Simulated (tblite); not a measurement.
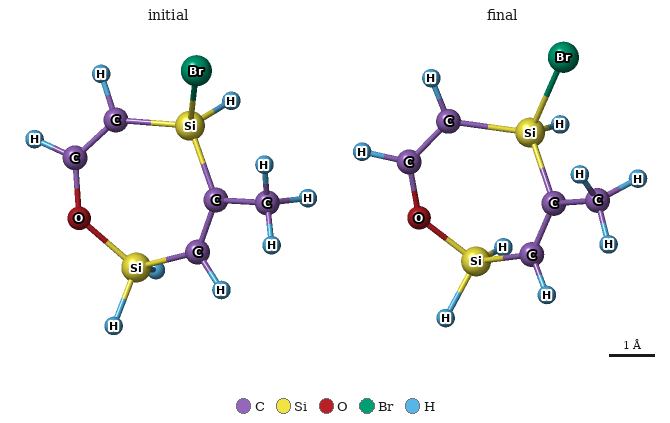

The structure of C5H9BrOSi2 before (left) and after (right) a relaxation, at one scale.

The picture is a ball-and-stick view, seen at a tilt.

The calculation used GFN2-xTB geometry optimisation, gas phase in tblite 0.8.0. 

Question: Describe what moved and what it gained.

Answer: The energy falls by 65.8 kJ/mol in 130 geometry steps. The largest move after the best rigid fit is that of the Br atom, 1.29 Å. Largest moves by element: Br 1.29 Å, H 0.89 Å, Si 0.43 Å, C 0.29 Å, O 0.18 Å. Some distances before and after: Si–Si 3.618 → 3.311 Å, O–Si 1.708 → 1.636 Å, C–Si 1.823 → 1.889 Å, C–Si 1.805 → 1.866 Å. Bond angles that change, for instance: C–C–Si 130.8° → 118.7°, C–C–Si 135.3° → 125.5°, O–Si–H 107.6° → 99.0°. Among other motions, torsion angles change about C–Si by about 35°, C–Si by about 30°, C–C by about 30°. The run took 1.5 s on 1 thread of Arm Neoverse V1, with other jobs on the host.
